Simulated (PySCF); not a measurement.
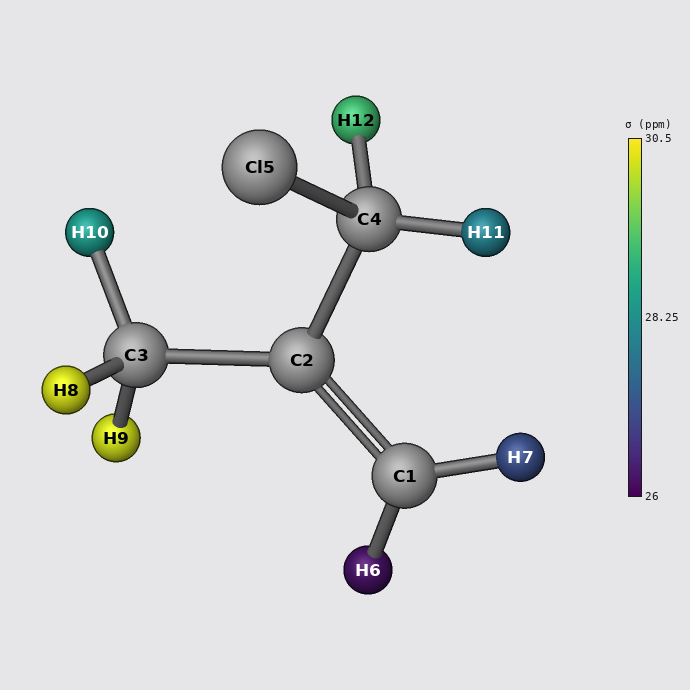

Atoms are coloured by their isotropic NMR shieldings (H only, the others grey). Geometry: a frame of a GFN2-xTB molecular-dynamics simulation, not a minimum. Method: GIAO PBE0/pcSseg-1 NMR shielding, non-relativistic, gas phase (PySCF 2.14.0).

Which H atom is the most shielded (lowest chemical shift)?

Answer. H8 (30.23 ppm).

Which H atom is the least shielded (highest chemical shift)?

Answer. H6 (26.22 ppm).

How wide is the range of H shifts?

Answer. 4.01 ppm.

List the isotropic NMR shieldings of the H atoms.

```json
{"atom": "H6", "σ (ppm)": "26.22"}
{"atom": "H7", "σ (ppm)": "27.10"}
{"atom": "H8", "σ (ppm)": "30.23"}
{"atom": "H9", "σ (ppm)": "30.19"}
{"atom": "H10", "σ (ppm)": "28.43"}
{"atom": "H11", "σ (ppm)": "27.96"}
{"atom": "H12", "σ (ppm)": "29.14"}
```

The PBE0/pcSseg-1 NMR shielding run behind this (12 atoms in its input) needed 30 s of wall time on one thread (processor not recorded).
